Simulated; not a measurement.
# PBE/6-31G(d) (spherical functions) run of C5H10S (thiane)

What is the electronic atomisation energy of C5H10S (thiane) at PBE/6-31G* (spherical functions)? 

The calculation is run with an electronic-structure code.

29 further runs of the same task are left out: 29 set aside as unsound or not needed. Runs told in other sessions of the task aren't counted.

## Step 1: The system as given

C5H10S: 16 atoms, total charge 0, spin state singlet. SMILES: `C1CCSCC1`. Geometry: relaxed at PBE0-D4/def2-TZVP. This is one conformer, not always the lowest.

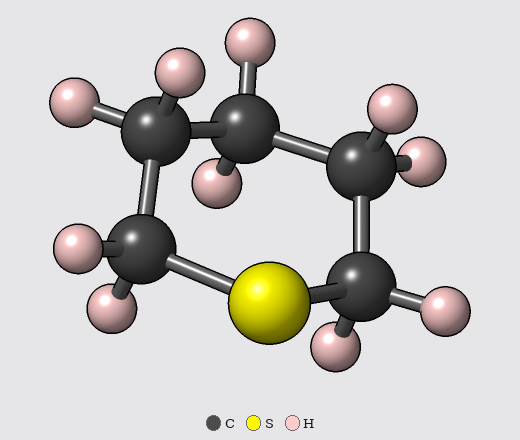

The structure, seen from a chosen angle (carbon dark grey, sulfur yellow, hydrogen pink).

## Step 2: A single-point energy at PBE/6-31G(d) (spherical functions)

Input file job.yaml:

```yaml
crystal:
  periodic: [false, false, false]
  atoms:
    - {symbol: C, position_ang: [-0.398760, -0.017830, 1.126410]}
    - {symbol: C, position_ang: [1.071790, -0.296150, 0.844950]}
    - {symbol: C, position_ang: [1.296880, -0.907950, -0.526420]}
    - {symbol: S, position_ang: [0.739300, 0.163020, -1.867850]}
    - {symbol: C, position_ang: [-0.957030, 0.410440, -1.303460]}
    - {symbol: C, position_ang: [-1.031310, 0.934030, 0.119910]}
    - {symbol: H, position_ang: [-0.506890, 0.391650, 2.134830]}
    - {symbol: H, position_ang: [-0.950800, -0.966620, 1.117870]}
    - {symbol: H, position_ang: [1.643940, 0.634730, 0.917590]}
    - {symbol: H, position_ang: [1.467470, -0.976990, 1.606950]}
    - {symbol: H, position_ang: [2.358650, -1.083230, -0.711850]}
    - {symbol: H, position_ang: [0.786590, -1.874030, -0.605850]}
    - {symbol: H, position_ang: [-1.504860, -0.533680, -1.395820]}
    - {symbol: H, position_ang: [-1.401590, 1.116260, -2.008200]}
    - {symbol: H, position_ang: [-2.082070, 1.099260, 0.383240]}
    - {symbol: H, position_ang: [-0.531290, 1.907100, 0.167690]}
basis:
  gaussian: {orbitals: 6-31G_st_-spherical.json}
hamiltonian: {xc: {name: PBE}}
output: {orbitals: {seedname: orbitals}}
accuracy: high
```

The basis set 6-31G* is read from a file made from the Basis Set Exchange's data (not shown).

Launch:

```bash
dft run job.yaml --threads 1 --pin off --max-ram 3480MiB --events-out events.jsonl --progress --plain --runs-dir runs
```

What it wrote:

```text
Warning: RAYON_NUM_THREADS=1 ignored (pool sized by the plan → 1); use --threads N
Functional definition: PBE
  name "PBE"
  parameter kappa = 0.804
  parameter beta = 0.06672455060314922
  exchange = pbe_x(kappa = kappa, mu = beta*pi^2/3)
  correlation = pbe_c(beta = beta)
2807 factors; integrals over basis functions are off by at most 4.1e-9 eV
mean field evaluation 1: about -16159.0322 eV, gradient 6.9e1 eV
mean field evaluation 2: about -16138.4715 eV, gradient 1.1e2 eV
mean field evaluation 4: about -16171.0298 eV, gradient 2.8e0 eV
mean field evaluation 8: about -16171.0268 eV, gradient 1.8e-1 eV
mean field evaluation 16: about -16171.0269 eV, gradient 2.2e-5 eV
mean field -16171.02688001 eV, -594.2742767246 hartree, gradient 2.1e-8 eV, S^2 0.000000; 0 other end points of the search recorded, 0 dependent functions left out
reference -16171.02688279 eV, -594.2742768267 hartree; 28, 28 occupied and 80, 80 virtual orbitals, 2807 factors
Total energy: -16171.02688279 eV, -594.2742768267 hartree
```

Run time: 16 s. Hardware: 1 thread of Arm Neoverse V1, shared host; peak memory 0.37 GiB.

## Step 3: The C atom at the same level

Input file in.yaml:

```yaml
crystal:
  periodic: [false, false, false]
  atoms:
    - {symbol: C, position_ang: [0.000000, 0.000000, 0.000000]}
basis:
  gaussian:
    orbitals: 6-31G_st_-spherical.json
magnetization:
  spin_polarized: true
  initial_magnetization: 2
hamiltonian:
  xc: pbe
accuracy: high
```

The basis set 6-31G* is read from a file made from the Basis Set Exchange's data (not shown).

Run the same way, it converges to -37.78132 Eh (log not shown).

## Step 4: The H atom at the same level

Input file in.yaml:

```yaml
crystal:
  periodic: [false, false, false]
  atoms:
    - {symbol: H, position_ang: [0.000000, 0.000000, 0.000000]}
basis:
  gaussian: {orbitals: "6-31G*"}
magnetization: {spin_polarized: true, initial_magnetization: 1}
hamiltonian: {xc: {name: PBE}}
accuracy: high
```

Run the same way, it converges to -0.49743 Eh (log not shown).

## Step 5: The S atom at the same level

Input file run.yaml:

```yaml
crystal:
  periodic: [false, false, false]
  atoms:
    - {symbol: S, position_ang: [0.000000, 0.000000, 0.000000]}
basis:
  gaussian:
    orbitals: 6-31G_st_-spherical.json
magnetization:
  spin_polarized: true
  initial_magnetization: 2
hamiltonian:
  xc: pbe
accuracy: high
```

The basis set 6-31G* is read from a file made from the Basis Set Exchange's data (not shown).

Run the same way, it converges to -397.90709 Eh (log not shown).

## Step 6: Outcome

Level: PBE/6-31G* (spherical functions).

| quantity | value |
| --- | --- |
| molecule: total energy | -594.27428 Eh |
| molecule: HOMO energy | -4.78 eV |
| molecule: LUMO energy | 0.61 eV |
| molecule: HOMO–LUMO gap | 5.39 eV |
| C atom: total energy | -37.78132 Eh |
| C atom: ⟨S²⟩ | 2.001 |
| H atom: total energy | -0.49743 Eh |
| H atom: ⟨S²⟩ | 0.750 |
| S atom: total energy | -397.90709 Eh |
| S atom: ⟨S²⟩ | 2.002 |
| electronic atomisation energy | 67.655 eV |

What this shows: Taking the molecule apart into free atoms costs 67.65 eV (1560 kcal/mol), before zero-point energy and without spin-orbit coupling.
